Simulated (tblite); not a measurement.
**Run report: SiH2Cl2, frequency calculation**

- system: SiH2Cl2 (dichlorosilane)
- method: GFN2-xTB harmonic vibrations, gas phase (tblite 0.8.0)

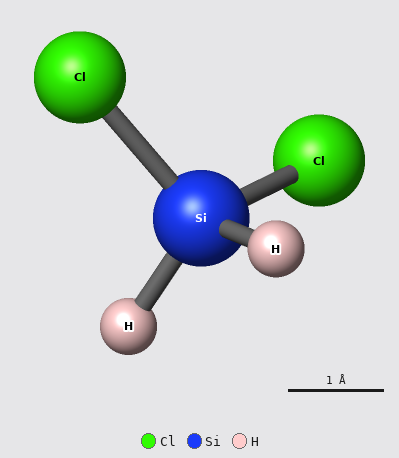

*The structure (ball-and-stick view, seen at a tilt).*

### Summary

| quantity | value |
| --- | --- |
| outcome | converged |
| total energy | −324.9706 eV |
| zero-point energy | 11.8990 kcal/mol |
| hardware | 1 CPU thread, shared host |
| peak memory | 0.19 GiB |

### Input
```
{"job": {"kind": "ir", "xc": "GFN2-xTB", "basis": "xTB"}, "charge": 0, "multiplicity": 1}
Cl    -1.613447     1.058560    -0.052589
Si     0.000183    -0.138288     0.001014
Cl     1.668739     0.978816    -0.067610
H     -0.011200    -0.885423     1.249391
H     -0.027031    -1.007961    -1.164577
```

The first line tells a small driver script what to run in tblite; the rest is the geometry in Å.

Run as:
```bash
OMP_NUM_THREADS=1 python <driver script> task.json out
```

### The program's output
```
mode    cm-1     km/mol
  1     155.1      4.72
  2     484.0     30.48
  3     486.1     50.80
  4     526.9     54.19
  5     574.4      0.01
  6     692.6    604.28
  7     776.3    212.58
  8    2297.4    193.80
  9    2330.7     90.87
ZPE 49.785  H(298)-E 64.129  G(298)-E -22.807 kJ/mol  S 291.59 J/(mol K)
```

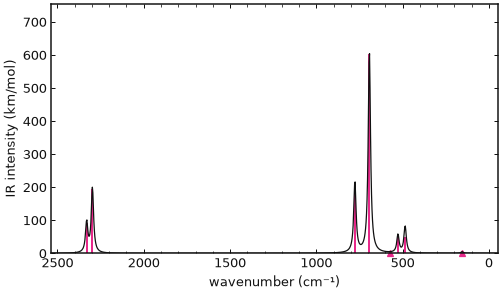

*Harmonic infrared spectrum, unscaled: sticks (degenerate modes added up, dark ones marked on the axis) with a Lorentzian envelope of 16 cm⁻¹ full width, scaled to the tallest stick.*

9 modes from 155 to 2331 cm⁻¹, none imaginary. The strongest line is at 693 cm⁻¹ (604 km/mol). All modes, in cm⁻¹ (km/mol): 155 (4.7), 484 (30), 486 (51), 527 (54), 574 (0.0), 693 (604), 776 (213), 2297 (194), 2331 (91).

Time and hardware: the GFN2-xTB harmonic vibrations run behind this (5 atoms in its input) took 0.09 s of wall time on one thread of Arm Neoverse V2. The machine was shared with other jobs, which can slow a run.
